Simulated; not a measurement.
# Relaxation around Pt on the C site in C

Pt on the C site in C, a crystal with space group Fd3̄m: charge state +1, in a supercell of 128 atoms whose total spin moment was set to 1 μB. The atoms were relaxed with PBEsol.

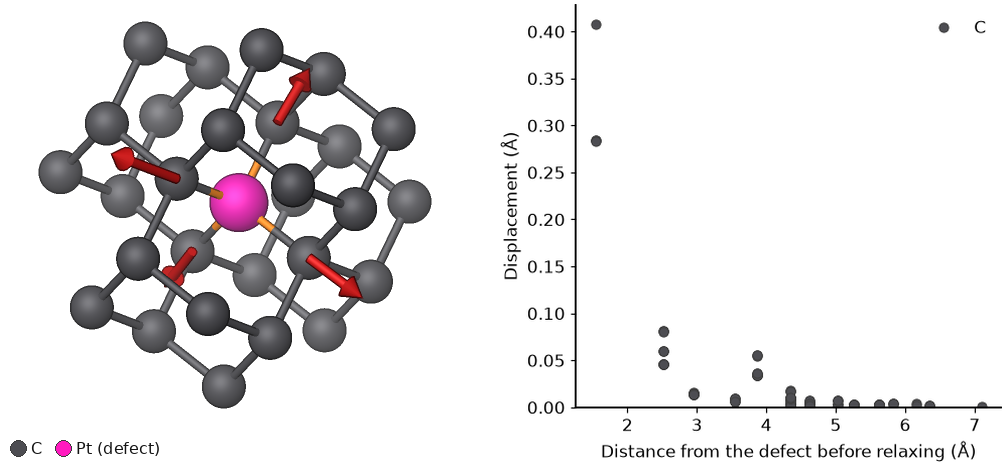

Left: the surroundings of the defect before relaxing, with arrows 4 times as long as the displacements. Right: how far each other atom moves.

The nearest neighbours of the Pt atom are four C. Their distance from it grows from 1.54 to 1.86 Å on average. The largest displacement of another atom is 0.41 Å; beyond 5.0 Å, half the shortest distance between a defect and its periodic image, no atom moves by more than 0.01 Å.

Measured cost: 6.9 min on 4 threads of Arm Neoverse V1, shared host (relaxation of atoms, PBEsol, spin-polarised, PtC127, 128 atoms, charge +1, k-mesh 1×1×1, cutoff 420 eV).
